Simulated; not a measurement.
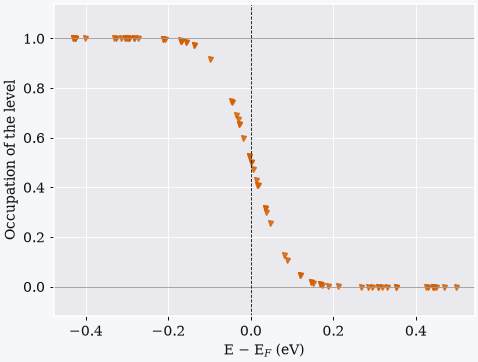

Occupations of the one-electron levels of the k mesh against their energy, from a run on YZn, space group P6_3mc, 4 atoms in the cell, with the program.

Which smearing scheme was used (Fermi-Dirac, Gaussian, Methfessel-Paxton or cold), and about what width?

Answer. Gaussian smearing with a width of 0.1 eV. The occupations stay between 0 and 1 and die off fast, as an error function; the slope at the Fermi level is 1/(√π × width).

Time and hardware: the run behind this (4 atoms in its input) needed 2.1 min of wall time on one thread of Arm Neoverse V1. The host was shared, so the time is rough. The program was a development build.
